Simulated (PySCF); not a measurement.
```xyz
10
charge 0, multiplicity 1
F    -2.2917    1.3935    0.0865
P    -0.7523    1.8126   -0.1930
F    -0.9001    2.2635   -1.7259
P    -0.0890   -0.3072   -0.6046
P    -1.0154   -1.1577    1.2726
F    -2.0483   -2.1434    0.5409
F     0.1795   -2.2169    1.5410
P     1.9805   -0.0708    0.2724
F     2.2458    1.3811   -0.3974
F     2.7412   -0.9757   -0.8134
```

Describe the molecule in this file.

Formula P₄F₆. As SMILES it reads `FP(F)P(P(F)F)P(F)F`. It has no ring. Coordination: 4 P trigonal pyramidal.

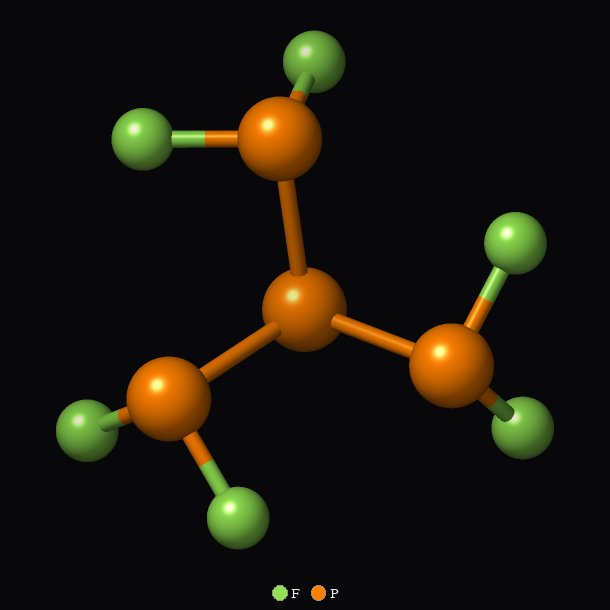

(Drawn from a calculation with PySCF.)

Run time: the TDDFT B3LYP/def2-SVPD run behind this (10 atoms in its input) took 62 s on one thread of Intel Xeon Platinum 8259CL, with a peak memory of 1 GiB. The host was shared with other jobs, which can slow a run.
